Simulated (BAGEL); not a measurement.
# C3H3 (cyclopropenyl radical): ROHF/def2-SVPD (density fitting with qzvpp-jkfit)

What is the energy change on altering one bond length of C3H3 (cyclopropenyl radical) at ROHF/def2-SVPD (density fitting with qzvpp-jkfit)? 

The calculation is run with BAGEL 1.2.2.

## 1. Starting point

C3H3: 6 atoms, total charge 0, spin state doublet. As SMILES, `[CH]1C=C1`. The shape is that of a GFN2-xTB optimisation.

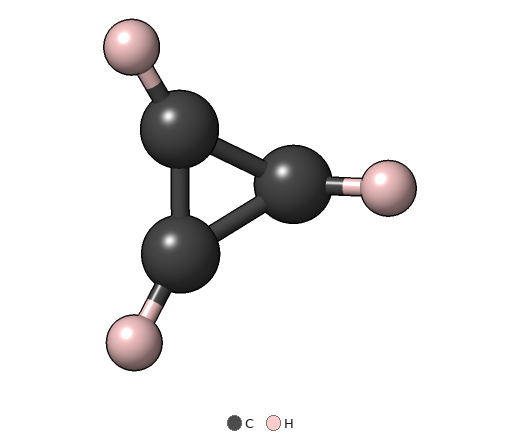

The structure, seen from a chosen angle (carbon dark grey, hydrogen pink).

## 2. The energy at ROHF/def2-SVPD (density fitting with qzvpp-jkfit)

Input file job.json:

```json
{ "bagel": [

{
  "title": "molecule",
  "basis": "def2-svpd.json",
  "df_basis": "qzvpp-jkfit",
  "angstrom": "true",
  "geometry": [
    { "atom": "C", "xyz": [      -0.676090,      -0.526070,      -0.395270 ] },
    { "atom": "C", "xyz": [       0.579870,       0.227280,      -0.456390 ] },
    { "atom": "C", "xyz": [       0.160520,      -0.133930,       0.743790 ] },
    { "atom": "H", "xyz": [      -1.668900,      -0.184210,      -0.639310 ] },
    { "atom": "H", "xyz": [       1.299980,       0.737030,      -1.049980 ] },
    { "atom": "H", "xyz": [       0.304610,      -0.120110,       1.797160 ] }
  ]
},

{
  "title": "rohf",
  "nopen": 1
},

{
  "title": "print",
  "file": "orbitals.molden",
  "orbitals": "true"
}

]}
```

The basis set def2-SVPD is read from a file made from the Basis Set Exchange's data (not shown).

The run is started by

```sh
$ BAGEL_NUM_THREADS=1 BAGEL job.json > job.out
```

Standard output:

```text
* using 1 threads per process

  ===============================================================
  ===============================================================

  *** Geometry ***

  { "atom" : "C", "xyz" : [     -1.277625,     -0.994128,     -0.746952 ] },
  { "atom" : "C", "xyz" : [      1.095795,      0.429497,     -0.862452 ] },
  { "atom" : "C", "xyz" : [      0.303339,     -0.253091,      1.405559 ] },
  { "atom" : "H", "xyz" : [     -3.153764,     -0.348106,     -1.208121 ] },
  { "atom" : "H", "xyz" : [      2.456606,      1.392785,     -1.984175 ] },
  { "atom" : "H", "xyz" : [      0.575629,     -0.226975,      3.396140 ] },

  Number of auxiliary basis functions:      279

  Since a DF basis is specified, we compute 2- and 3-index integrals:
    o Being stored without compression. Storage requirement is 0.016 GB

  Number of basis functions:       84
  Number of electrons      :       21

    * METHOD: MOLECULE                             0.06

  *** Open-shell HF ***

  === Nuclear Repulsion ===
    57.9634742631

      * DIIS with orbital gradients will be used.

  === ROHF iteration (def2-svpd.json) ===
      0       -115.01614742          0.02805714           0.03
      1       -115.09320602          0.01333428           0.03
      2       -115.10489676          0.00531805           0.03
      3       -115.10761584          0.00167581           0.03
      4       -115.10835841          0.00068441           0.03
      5       -115.10864042          0.00035897           0.03
      6       -115.10871516          0.00005519           0.03
      7       -115.10880170          0.00002224           0.03
      8       -115.10880785          0.00000762           0.03
      9       -115.10881012          0.00000310           0.03
     10       -115.10881158          0.00000116           0.03
     11       -115.10881182          0.00000037           0.03
     12       -115.10881190          0.00000011           0.03
     13       -115.10881189          0.00000004           0.03
     14       -115.10881190          0.00000002           0.03
     15       -115.10881190          0.00000001           0.03
     16       -115.10881190          0.00000001           0.03
    * SCF iteration converged.

    * S^2 (ROHF) is 0.7500

    * Permanent dipole moment:
           (   -0.234647,    -0.426582,    -0.210355) a.u.

    * METHOD: ROHF                                 0.58

    * METHOD: PRINT                                0.01

  ===============================================================
```

Wall time 0.82 s (1 thread of Arm Neoverse V2, shared host).

## 3. The distorted shape, same level

Input file input.json:

```json
{ "bagel" : [

{
  "title" : "molecule",
  "basis" : "def2-svpd.json",
  "df_basis" : "qzvpp-jkfit",
  "angstrom" : true,
  "geometry" : [
    { "atom" : "C", "xyz" : [       0.118149,      -0.799555,      -0.200040 ] },
    { "atom" : "C", "xyz" : [       1.374109,      -0.046205,      -0.261160 ] },
    { "atom" : "C", "xyz" : [       0.954759,      -0.407415,       0.939020 ] },
    { "atom" : "H", "xyz" : [      -1.668900,      -0.184210,      -0.639310 ] },
    { "atom" : "H", "xyz" : [       2.094219,       0.463545,      -0.854750 ] },
    { "atom" : "H", "xyz" : [       1.098849,      -0.393595,       1.992390 ] }
  ]
},

{ "title" : "rohf", "nopen" : 1 },

{ "title" : "print", "file" : "orbitals.molden", "orbitals" : true }

]}
```

The basis set def2-SVPD is read from a file made from the Basis Set Exchange's data (not shown).

The run is started by

```sh
$ BAGEL_NUM_THREADS=1 BAGEL input.json > input.out
```

Standard output:

```text
* using 1 threads per process

  ===============================================================
  ===============================================================

  *** Geometry ***

  { "atom" : "C", "xyz" : [      0.223269,     -1.510940,     -0.378021 ] },
  { "atom" : "C", "xyz" : [      2.596690,     -0.087315,     -0.493521 ] },
  { "atom" : "C", "xyz" : [      1.804233,     -0.769903,      1.774491 ] },
  { "atom" : "H", "xyz" : [     -3.153764,     -0.348106,     -1.208121 ] },
  { "atom" : "H", "xyz" : [      3.957500,      0.875973,     -1.615243 ] },
  { "atom" : "H", "xyz" : [      2.076524,     -0.743787,      3.765071 ] },

  Number of auxiliary basis functions:      279

  Since a DF basis is specified, we compute 2- and 3-index integrals:
    o Being stored without compression. Storage requirement is 0.016 GB

  Number of basis functions:       84
  Number of electrons      :       21

    * METHOD: MOLECULE                             0.07

  *** Open-shell HF ***

  === Nuclear Repulsion ===
    55.8937699660

      * DIIS with orbital gradients will be used.

  === ROHF iteration (def2-svpd.json) ===
      0       -114.92460391          0.02384084           0.03
      1       -114.99340005          0.01187081           0.03
      2       -115.00631872          0.00477697           0.03
      3       -115.01102600          0.00232177           0.03
      4       -115.01479813          0.00189772           0.03
      5       -115.01810176          0.00147284           0.03
      6       -115.01961893          0.00047184           0.03
      7       -115.02194941          0.00014519           0.03
      8       -115.02157227          0.00006574           0.03
      9       -115.02161370          0.00001976           0.03
     10       -115.02164879          0.00000634           0.03
     11       -115.02164487          0.00000301           0.03
     12       -115.02164446          0.00000152           0.03
     13       -115.02164358          0.00000064           0.03
     14       -115.02164383          0.00000017           0.03
     15       -115.02164400          0.00000010           0.03
     16       -115.02164398          0.00000004           0.03
     17       -115.02164397          0.00000002           0.03
     18       -115.02164396          0.00000001           0.03
    * SCF iteration converged.

    * S^2 (ROHF) is 0.7500

    * Permanent dipole moment:
           (   -1.260225,    -0.516990,    -0.596704) a.u.

    * METHOD: ROHF                                 0.64

    * METHOD: PRINT                                0.01

  ===============================================================
```

Wall time 0.89 s (1 thread of Arm Neoverse V2, shared host).

## 4. Results

At ROHF/def2-SVPD (density fitting with qzvpp-jkfit):

| quantity | value |
| --- | --- |
| first shape: total energy | -115.10881 Eh |
| first shape: dipole moment | 1.35 D |
| first shape: ⟨S²⟩ | 0.750 |
| distorted shape: total energy | -115.02164 Eh |
| distorted shape: dipole moment | 3.78 D |
| distorted shape: ⟨S²⟩ | 0.750 |
| energy change with the C1–H4 bond stretched from 1.078 to 1.940 Å | 2.372 eV |

In words: With the C1–H4 bond stretched from 1.078 to 1.940 Å the energy rises by 2.37 eV (55 kcal/mol). The first shape isn't relaxed at this level, so the change isn't measured from a minimum.
